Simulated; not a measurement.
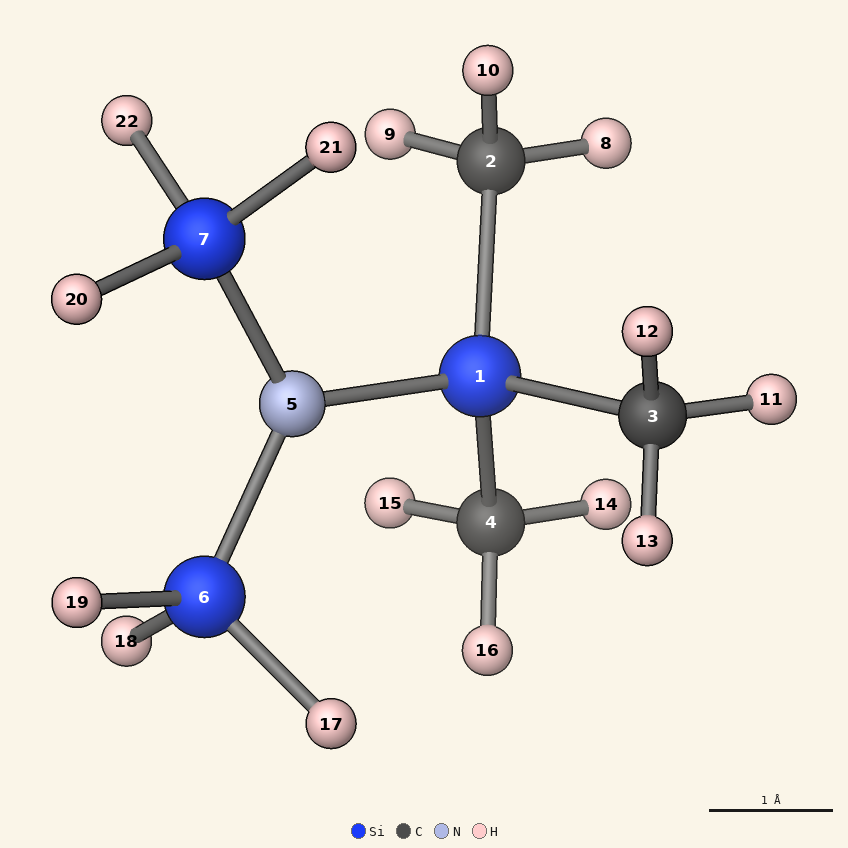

Atoms carry their numbers in the input. The computed structure is the end point of a PBE0-D4/def2-TZVP optimisation.

### What is the geometry at Si6?

Si6 has 4 neighbours (N5 at 1.73, H17 at 1.49, H18 at 1.49, H19 at 1.49 Å); the arrangement is tetrahedral.

### How are the neighbours of atom 5 arranged?

N5 has 3 neighbours (Si1 at 1.76, Si6 at 1.73, Si7 at 1.73 Å); the arrangement is trigonal planar.

### Describe the coordination of atom 1.

Si1 has 4 neighbours (C2 at 1.87, C3 at 1.87, C4 at 1.87, N5 at 1.76 Å); the arrangement is tetrahedral.

### What is the geometry at C3?

C3 has 4 neighbours (Si1 at 1.87, H11 at 1.09, H12 at 1.09, H13 at 1.09 Å); the arrangement is tetrahedral.

### What is the dihedral angle C2–Si1–N5–Si7?

31° in size, that is gauche.

Cost: the PBE0-D4/def2-TZVP relaxation behind this (22 atoms in its input) took 22 s of wall time on one NVIDIA H100 GPU, with 4 threads of AMD EPYC 7R13. The host and GPU were shared, and the program was a development build.
